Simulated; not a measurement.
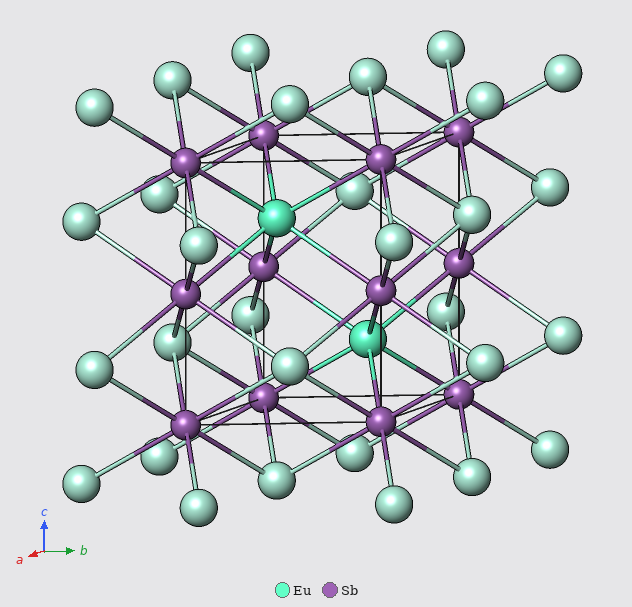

A ball-and-stick picture of a crystal structure, seen slightly off an axis. One conventional unit cell is framed, with atoms on its boundary repeated. Periodic images bonded to atoms of the box are shown as well, in fainter colours.

EuSb, nickel arsenide (NiAs) type, space group P6_3/mmc (No. 194), a = 4.908 Å, b = 4.908 Å, c = 6.623 Å, α = 90.00°, β = 90.00°, γ = 120.00°. It derives from a structure type filled with these elements by a generator (whether the compound takes this form wasn't checked). Earlier steps of the study, as a rule a relaxation of our own, may have changed the cell and positions, so they can lie some per cent off the listed ones. A calculation with the program used it as input.

This one geometry was computed with an electronic-structure code (DFT, plane waves, PAW) at three levels of theory: PBE, LDA and PBEsol.

> Which level gives the highest pressure at this volume, and what does that say about its equilibrium volume?

Highest: PBE (0.0 GPa), which points to the largest equilibrium volume. Lowest, with the smallest volume: LDA (-3.7 GPa). Levels within 0.5 GPa of each other can't be told apart.

> How does the band gap change with the level of theory?

All levels give a metal.

> Collect the results in a table.

| level | cutoff (eV) | k-mesh of the run's cell | gap (eV) | pressure (GPa) | absolute moment (μB/atom) |
| --- | --- | --- | --- | --- | --- |
| PBE | 420 | 8×8×6 | metal | 0.0 | 3.48 |
| LDA | 420 | 8×8×6 | metal | -3.7 | 3.47 |
| PBEsol | 420 | 8×8×6 | metal | -2.2 | 3.48 |

Gaps are taken on the k-mesh, the band path or extra points of each run.

Run times: 3 timed runs behind this (inputs of 4 atoms) took 18 to 98 s of wall time each, on 2 threads of Arm Neoverse V2. Of these: LDA single point, 18 s; PBEsol single point, 19 s. Launch command: `dft run input.yaml --threads 2 --pin off --max-ram 2662MiB --backend cpu --events-out ev --progress --plain --runs-dir out`. Each time covers all that its run computed. The hosts were shared, so the times are rough. The program was a development build.
